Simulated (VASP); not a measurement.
# States at the surface and inside: Zr(101̄0)

A slab of 12 layers with Zr(101̄0) faces, relaxed. Computed with PBE in VASP (a plane-wave cutoff of 320 eV and 9 × 6 × 1 k-points). The curves give the density of states an atom of a layer. Energies come in steps of 0.2 eV.

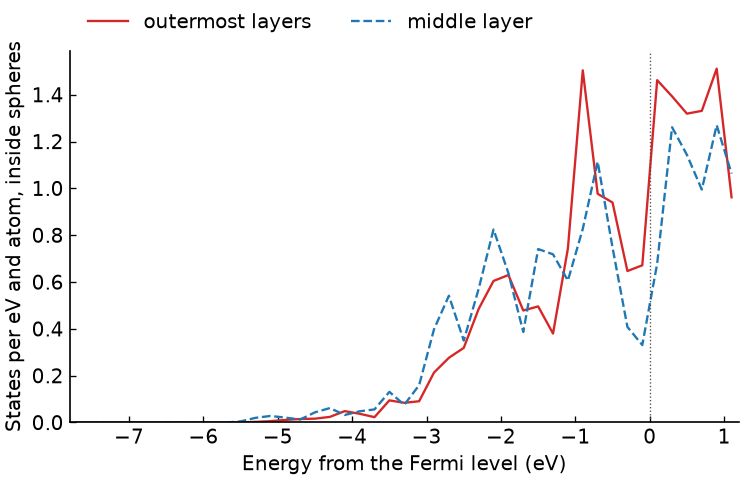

On average between 0 and 1 eV the outermost layers have 1.4 states per eV and atom, the middle layer 1.1. Between −4 and −2 eV the outermost layers have 0.22 states per eV and atom on average, the middle layer 0.32.

Run time: 3.5 min on 4 MPI ranks of Intel Xeon Platinum 8259CL at 2.50GHz (Skylake/Cascade Lake), shared host (VASP, SCF, PBE, Zr, 12 atoms, k-mesh 9×6×1, cutoff 320 eV).
